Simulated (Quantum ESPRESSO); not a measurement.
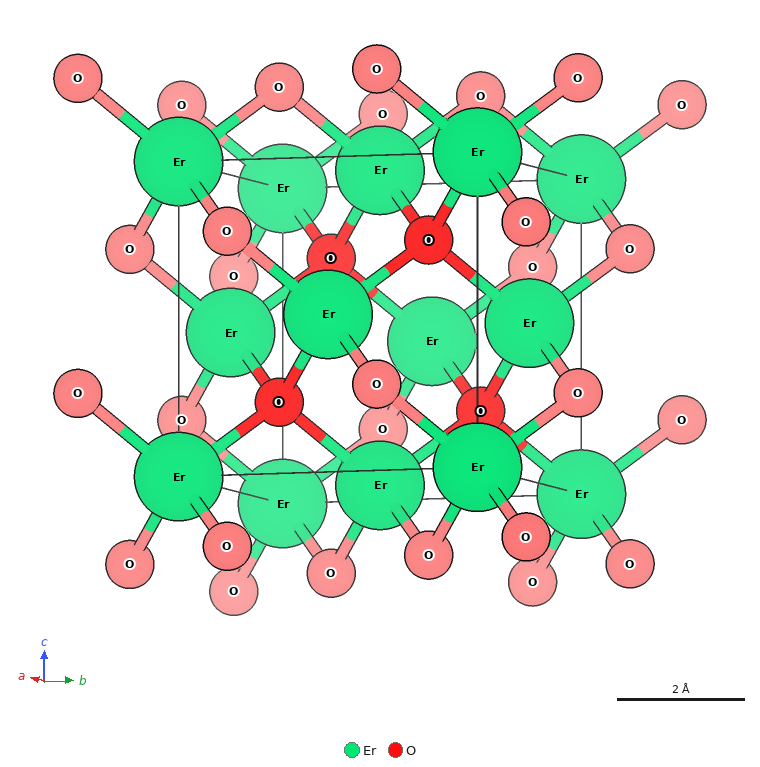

The structure (ball-and-stick view of the cell 4 times as large as that of the calculation, set on its symmetry axes, seen at an oblique angle; neighbours outside the cell are drawn fainter). Near neighbours in the crystal (not all of them lie inside the picture): Er has 4 O at 2.17 Å; O has 4 Er at 2.17 Å.

## Run report: ErO, projected density-of-states run (part 1 of 2)

System: ErO (F-43m, 2 atoms in the cell).
Method: Kohn-Sham DFT of a periodic cell, PBE, DFT+U, JTH 2.0 PBE, spin-polarised (Quantum ESPRESSO 7.5).

The structure was built on a prototype by a generator; it need not be a known phase. The run did not end well.

**What the program printed**
```
This program is part of the open-source Quantum ESPRESSO suite
     for quantum simulation of materials; please cite
         "P. Giannozzi et al., J. Phys.:Condens. Matter 21 395502 (2009);
         "P. Giannozzi et al., J. Phys.:Condens. Matter 29 465901 (2017);
         "P. Giannozzi et al., J. Chem. Phys. 152 154105 (2020);
          URL
     in publications or presentations arising from this work. More details at

     file Er.GGA_PBE-JTH.UPF: wavefunction(s)  5S 6S 5P 0P 5D 0D 4F 0F renormalized
     file O.GGA_PBE-JTH.UPF: wavefunction(s)  0S 2P 0P renormalized
     Message from routine  set_nelup_neldw :
     BEWARE: non-integer number of up and down electrons!

     G-vector sticks info
     --------------------
     sticks:   dense  smooth     PW     G-vecs:    dense   smooth      PW
     Sum         925     613    199                18499    10081    1807

     Using Slab Decomposition

     bravais-lattice index     =            0
     lattice parameter (alat)  =       6.6867  a.u.
     unit-cell volume          =     211.4097 (a.u.)^3
     number of atoms/cell      =            2
     number of atomic types    =            2
     number of electrons       =        28.00 (up:  15.50, down:  12.50)
     number of Kohn-Sham states=           24
     kinetic-energy cutoff     =      50.0000  Ry
     charge density cutoff     =     300.0000  Ry
     scf convergence threshold =      8.0E-08
     mixing beta               =       0.3000
     number of iterations used =           12  plain     mixing
     Exchange-correlation= SLA PW PBX PBC
                           (   1   4   3   4   0   0   0)
     Hubbard projectors: ortho-atomic
     Hubbard parameters of DFT+U (Dudarev formulation) in eV:
     U(Er-4f) =  6.0000

     Internal variables: lda_plus_u =T, lda_plus_u_kind = 0

     Internal variables: orbital_resolved =F, hub_pot_fix =F, apply_U = F

     celldm(1)=   6.686722  celldm(2)=   0.000000  celldm(3)=   0.000000
     celldm(4)=   0.000000  celldm(5)=   0.000000  celldm(6)=   0.000000

     crystal axes: (cart. coord. in units of alat)
               a(1) = (   0.000000   0.707107   0.707107 )
               a(2) = (   0.707107   0.000000   0.707107 )
               a(3) = (   0.707107   0.707107   0.000000 )

     reciprocal axes: (cart. coord. in units 2 pi/alat)
               b(1) = ( -0.707107  0.707107  0.707107 )
               b(2) = (  0.707107 -0.707107  0.707107 )
               b(3) = (  0.707107  0.707107 -0.707107 )

     PseudoPot. # 1 for Er read from file:
     Er.GGA_PBE-JTH.UPF
     Pseudo is Projector augmented-wave + core cor, Zval = 22.0
     Generated using ATOMPAW code
     Shape of augmentation charge: SINC**2
     Using radial grid of 1115 points,  8 beta functions with:
                l(1) =   0
                l(2) =   0
                l(3) =   1
                l(4) =   1
                l(5) =   2
                l(6) =   2
                l(7) =   3
                l(8) =   3
     Q(r) pseudized with 0 coefficients

     PseudoPot. # 2 for O  read from file:
     O.GGA_PBE-JTH.UPF
     Pseudo is Projector augmented-wave + core cor, Zval =  6.0
     Generated using ATOMPAW code
     Shape of augmentation charge: SINC**2
     Using radial grid of  943 points,  4 beta functions with:
                l(1) =   0
                l(2) =   0
                l(3) =   1
                l(4) =   1
     Q(r) pseudized with 0 coefficients

     atomic species   valence    mass     pseudopotential
     Er               22.00   167.25900     Er( 1.00)
     O                 6.00    15.99900     O ( 1.00)

     Starting magnetic structure
     atomic species   magnetization
     Er              0.136
     O               0.000

     No symmetry found

   Cartesian axes

     site n.     atom                  positions (alat units)
         1        Er     tau(   1) = (   0.0000000   0.0000000   0.0000000  )
         2        O      tau(   2) = (   0.3535534   0.3535534   0.3535534  )

     number of k points=    36  Gaussian smearing, width (Ry)=  0.0037
                       cart. coord. in units 2pi/alat
        k(    1) = (   0.0000000   0.0000000   0.0000000), wk =   0.0156250
        k(    2) = (   0.1767767   0.1767767  -0.1767767), wk =   0.0312500
        k(    3) = (  -0.3535534  -0.3535534   0.3535534), wk =   0.0156250
        k(    4) = (   0.1767767  -0.1767767   0.1767767), wk =   0.0312500
        k(    5) = (   0.3535534   0.0000000   0.0000000), wk =   0.0312500
        k(    6) = (  -0.1767767  -0.5303301   0.5303301), wk =   0.0312500
        k(    7) = (   0.0000000  -0.3535534   0.3535534), wk =   0.0312500
        k(    8) = (  -0.3535534   0.3535534  -0.3535534), wk =   0.0156250
        k(    9) = (  -0.1767767   0.5303301  -0.5303301), wk =   0.0312500
        k(   10) = (  -0.7071068   0.0000000   0.0000000), wk =   0.0156250
        k(   11) = (  -0.1767767   0.1767767   0.1767767), wk =   0.0312500
        k(   12) = (   0.0000000   0.3535534   0.0000000), wk =   0.0312500
        k(   13) = (  -0.5303301  -0.1767767   0.5303301), wk =   0.0312500
        k(   14) = (  -0.3535534   0.0000000   0.3535534), wk =   0.0312500
        k(   15) = (   0.0000000   0.0000000   0.3535534), wk =   0.0312500
        k(   16) = (   0.1767767   0.1767767   0.1767767), wk =   0.0312500
        k(   17) = (  -0.3535534  -0.3535534   0.7071068), wk =   0.0312500
        k(   18) = (  -0.1767767  -0.1767767   0.5303301), wk =   0.0312500
        k(   19) = (  -0.5303301   0.5303301  -0.1767767), wk =   0.0312500
        k(   20) = (  -0.3535534   0.7071068  -0.3535534), wk =   0.0312500
        k(   21) = (  -0.8838835   0.1767767   0.1767767), wk =   0.0312500
        k(   22) = (  -0.7071068   0.3535534   0.0000000), wk =   0.0312500
        k(   23) = (  -0.3535534   0.3535534   0.0000000), wk =   0.0312500
        k(   24) = (  -0.1767767   0.5303301  -0.1767767), wk =   0.0312500
        k(   25) = (  -0.7071068   0.0000000   0.3535534), wk =   0.0312500
        k(   26) = (  -0.5303301   0.1767767   0.1767767), wk =   0.0312500
        k(   27) = (   0.3535534  -0.3535534  -0.3535534), wk =   0.0156250
        k(   28) = (   0.5303301  -0.1767767  -0.5303301), wk =   0.0312500
        k(   29) = (   0.0000000  -0.7071068   0.0000000), wk =   0.0156250
        k(   30) = (   0.5303301  -0.5303301  -0.1767767), wk =   0.0312500
        k(   31) = (   0.7071068  -0.3535534  -0.3535534), wk =   0.0312500
        k(   32) = (   0.1767767  -0.8838835   0.1767767), wk =   0.0312500
        k(   33) = (   0.3535534  -0.7071068   0.0000000), wk =   0.0312500
        k(   34) = (   0.0000000   0.0000000  -0.7071068), wk =   0.0156250
        k(   35) = (   0.1767767   0.1767767  -0.8838835), wk =   0.0312500
        k(   36) = (  -0.3535534  -0.3535534  -0.3535534), wk =   0.0156250

     Dense  grid:    18499 G-vectors     FFT dimensions: (  40,  40,  40)

     Smooth grid:    10081 G-vectors     FFT dimensions: (  32,  32,  32)

     Generating pointlists ...
     new r_m :   0.2526 (alat units)  1.6891 (a.u.) for type    1
     new r_m :   0.2526 (alat units)  1.6891 (a.u.) for type    2

     The initial density is read from file :
     ./tmp/pwscf.save/charge-density

     Number of Hubbard iterations with fixed ns =  8

     STARTING HUBBARD OCCUPATIONS:

     =================== HUBBARD OCCUPATIONS ===================
     ------------------------ ATOM    1 ------------------------
     Tr[ns(  1)] (up, down, total) =   7.00000  4.00000 11.00000
     Atomic magnetic moment for atom   1 =   3.00000
     SPIN  1
     eigenvalues:
       1.000  1.000  1.000  1.000  1.000  1.000  1.000
     eigenvectors (columns):
       1.000  0.000  0.000  0.000  0.000  0.000  0.000
       0.000  1.000  0.000  0.000  0.000  0.000  0.000
       0.000  0.000  1.000  0.000  0.000  0.000  0.000
       0.000  0.000  0.000  1.000  0.000  0.000  0.000
       0.000  0.000  0.000  0.000  1.000  0.000  0.000
       0.000  0.000  0.000  0.000  0.000  1.000  0.000
       0.000  0.000  0.000  0.000  0.000  0.000  1.000
     occupation matrix ns (before diag.):
       1.000  0.000  0.000  0.000  0.000  0.000  0.000
       0.000  1.000  0.000  0.000  0.000  0.000  0.000
       0.000  0.000  1.000  0.000  0.000  0.000  0.000
       0.000  0.000  0.000  1.000  0.000  0.000  0.000
       0.000  0.000  0.000  0.000  1.000  0.000  0.000
       0.000  0.000  0.000  0.000  0.000  1.000  0.000
       0.000  0.000  0.000  0.000  0.000  0.000  1.000
     SPIN  2
     eigenvalues:
      -0.000 -0.000  0.000  1.000  1.000  1.000  1.000
     eigenvectors (columns):
       0.382  0.377 -0.218  0.292  0.146  0.601 -0.444
      -0.424  0.488  0.562  0.297  0.021 -0.240 -0.348
      -0.030  0.127  0.112  0.599  0.016  0.236  0.746
      -0.315 -0.163 -0.653  0.527  0.071 -0.355 -0.199
       0.101 -0.581  0.315  0.360 -0.564  0.173 -0.276
       0.587  0.377 -0.093  0.093 -0.470 -0.520  0.073
       0.469 -0.313  0.301  0.229  0.658 -0.316 -0.070
     occupation matrix ns (before diag.):
       0.665  0.100 -0.012  0.040  0.249 -0.386  0.004
       0.100  0.267 -0.138  0.312  0.149  0.117  0.182
      -0.012 -0.138  0.970  0.084  0.042 -0.020  0.021
       0.040  0.312  0.084  0.448  0.143  0.185  0.294
       0.249  0.149  0.042  0.143  0.553  0.189 -0.324
      -0.386  0.117 -0.020  0.185  0.189  0.505 -0.129
       0.004  0.182  0.021  0.294 -0.324 -0.129  0.591

     Number of occupied Hubbard levels =   11.0000

     Atomic wfc used for Hubbard projectors are orthogonalized

     Starting wfcs are   40 randomized atomic wfcs

     Self-consistent Calculation

     iteration #  1     ecut=    50.00 Ry     beta= 0.30
     Davidson diagonalization with overlap
     c_bands:  1 eigenvalues not converged
     c_bands:  2 eigenvalues not converged
     c_bands:  2 eigenvalues not converged
     c_bands:  2 eigenvalues not converged
     c_bands:  1 eigenvalues not converged
     c_bands:  2 eigenvalues not converged
     c_bands:  2 eigenvalues not converged
     c_bands:  1 eigenvalues not converged
     c_bands:  1 eigenvalues not converged
     c_bands:  2 eigenvalues not converged
     c_bands:  1 eigenvalues not converged
     c_bands:  1 eigenvalues not converged
     c_bands:  1 eigenvalues not converged
     c_bands:  2 eigenvalues not converged
     c_bands:  2 eigenvalues not converged
     c_bands:  1 eigenvalues not converged
     c_bands:  1 eigenvalues not converged
     c_bands:  1 eigenvalues not converged
     c_bands:  2 eigenvalues not converged
     c_bands:  1 eigenvalues not converged
     c_bands:  1 eigenvalues not converged
     c_bands:  2 eigenvalues not converged
     c_bands:  2 eigenvalues not converged
     c_bands:  2 eigenvalues not converged
     c_bands:  1 eigenvalues not converged
     c_bands:  2 eigenvalues not converged
     c_bands:  1 eigenvalues not converged
     c_bands:  1 eigenvalues not converged
     c_bands:  2 eigenvalues not converged
     c_bands:  1 eigenvalues not converged
     c_bands:  1 eigenvalues not converged
     c_bands:  1 eigenvalues not converged
     c_bands:  1 eigenvalues not converged
     c_bands:  1 eigenvalues not converged
     c_bands:  1 eigenvalues not converged
     c_bands:  1 eigenvalues not converged
     c_bands:  2 eigenvalues not converged
     c_bands:  1 eigenvalues not converged
     c_bands:  2 eigenvalues not converged
     c_bands:  1 eigenvalues not converged
     c_bands:  1 eigenvalues not converged
     c_bands:  1 eigenvalues not converged
     c_bands:  2 eigenvalues not converged
     c_bands:  1 eigenvalues not converged
     c_bands:  2 eigenvalues not converged
     ethr =  1.00E-05,  avg # of iterations = 19.4
```

Time and hardware: the Quantum ESPRESSO run behind this (2 atoms in its input) lasted 13 min of wall time on one thread of Arm Neoverse V1. The host was shared with other jobs.
